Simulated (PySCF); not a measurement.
**LiH (SMILES [LiH]) at B3LYP/cc-pVTZ**

What is the vertical singlet–triplet gap of LiH at B3LYP/cc-pVTZ? Input form: a Python script.

The calculation is run with PySCF 2.14.0.

6 further runs of the same task are left out: 3 that didn't finish, 3 set aside as unsound or not needed.

## Step 1: The structure to begin with

LiH: 2 atoms, total charge 0, spin state singlet. SMILES: `[LiH]`. Geometry: the measured bond length.

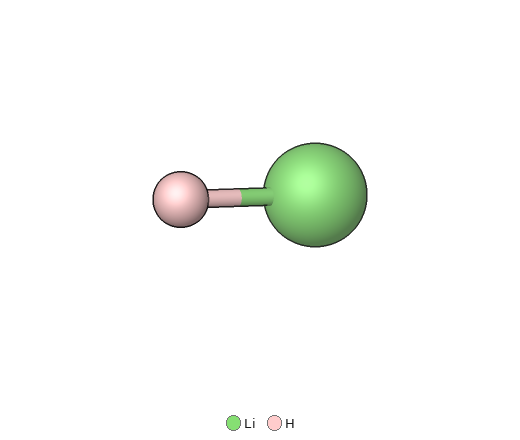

The structure, seen from a chosen angle (lithium green, hydrogen pink).

## Step 2: The energy at B3LYP/cc-pVTZ

job.py

```python
from pyscf import gto, dft

mol = gto.M(
    atom='''
Li       0.000000       0.000000       0.000000
H        0.000000       0.000000       1.595700
''',
    max_memory=1860,
    spin=0,
    charge=0,
    basis='cc-pvtz',
    verbose=3,
)

mf = dft.RKS(mol, xc='b3lyp')
mf.grids.level = 5
mf.conv_tol = 1e-10
mf.kernel()
if not mf.converged:
    mf = mf.newton().run(mf.mo_coeff, mf.mo_occ)

energy = mf.e_tot
print('Final energy', energy)
```

On the command line:

```bash
$ OMP_NUM_THREADS=1 python job.py
```

The log of the run:

```text
converged SCF energy = -8.08714108723573
Final energy -8.087141087235734
```

Run time: 1.8 s. Hardware: 1 thread of Arm Neoverse V1, shared host; peak memory 0.23 GiB.

## Step 3: The triplet

job.py

```python
from pyscf import gto, dft

molecule = gto.Mole()
molecule.atom = '''
Li     0.000000     0.000000     0.000000
H      0.000000     0.000000     3.015436
'''
molecule.verbose = 3
molecule.max_memory = 1860
molecule.spin = 2
molecule.charge = 0
molecule.basis = 'cc-pvtz'
molecule.unit = 'bohr'
molecule.build()

ks = dft.UKS(molecule, xc='b3lyp')
ks.grids.level = 5
ks.conv_tol = 1e-10
ks.kernel()
if not ks.converged:
    ks = ks.newton().run(ks.mo_coeff, ks.mo_occ)

e_final = ks.e_tot
print('E = %.10f Eh' % e_final)
```

On the command line:

```bash
$ OMP_NUM_THREADS=1 python job.py
```

The log of the run:

```text
WARN: HOMO -0.0771220232871501 >= LUMO -0.295346811884489

WARN: HOMO -0.11086607135622 >= LUMO -0.211202501270383

WARN: HOMO -0.108933387458781 >= LUMO -0.176724098630525

WARN: HOMO -0.108484579897004 >= LUMO -0.175763924778986

WARN: HOMO -0.108497846701304 >= LUMO -0.175621430490982

WARN: HOMO -0.108499828321042 >= LUMO -0.175622274300323

WARN: HOMO -0.108500309231959 >= LUMO -0.175623363840781

WARN: HOMO -0.108500383155372 >= LUMO -0.175623358182612

converged SCF energy = -7.96495123644713  <S^2> = 2.0000129  2S+1 = 3.0000086
E = -7.9649512364 Eh
```

It took 2.6 s on 1 thread of Arm Neoverse V1, shared host; peak memory 0.24 GiB.

## Step 4: Results

Level: B3LYP/cc-pVTZ.

| quantity | value |
| --- | --- |
| singlet: total energy | -8.08714 Eh |
| singlet: dipole moment | 5.69 D |
| singlet: HOMO energy | -5.31 eV |
| singlet: LUMO energy | -1.36 eV |
| singlet: HOMO–LUMO gap | 3.95 eV |
| triplet: total energy | -7.96495 Eh |
| triplet: dipole moment | 4.16 D |
| triplet: HOMO energy (highest over α and β) | -2.95 eV |
| triplet: ⟨S²⟩ | 2.000 |
| vertical energy of the triplet above the singlet | 3.325 eV |

**Reading.** At this shape the triplet lies 3.32 eV (321 kJ/mol) above the singlet.
